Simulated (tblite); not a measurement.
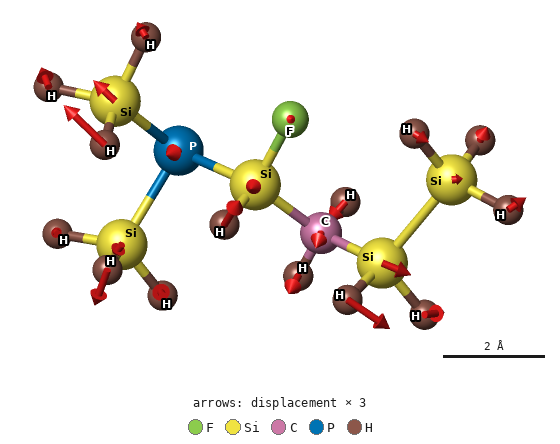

This is a relaxation of CH14FPSi5. The starting structure is drawn; red arrows show the displacements, magnified 3 times. The two geometries are superimposed by the best rigid fit.

A ball-and-stick model, seen at a tilt.

Computed with GFN2-xTB geometry optimisation, gas phase in tblite 0.8.0. 

Question: Which element moves most?

Answer: Hydrogen: up to 0.38 Å, against 0.21 Å for silicon.

Question: Describe the change and its energy.

Answer: An H atom moves most after the best rigid fit: 0.38 Å. Largest moves by element: H 0.38 Å, Si 0.21 Å, P 0.16 Å, C 0.15 Å, F 0.04 Å. Near-neighbour distances that change, for instance: C–Si 1.831 → 1.908 Å, P–Si 2.183 → 2.223 Å, C–Si 1.846 → 1.886 Å, H–Si 1.503 → 1.472 Å. Bond angles that change, for instance: Si–P–Si 95.5° → 102.7°, F–Si–H 108.3° → 101.5°, Si–C–Si 108.7° → 114.5°. After 90 geometry steps the energy has fallen by 0.314 eV.

Cost: the GFN2-xTB geometry optimisation behind this (22 atoms in its input) took 2.3 s of wall time on one thread of Arm Neoverse N1, with a peak memory of 0.18 GiB. The host was shared, so the time is rough.
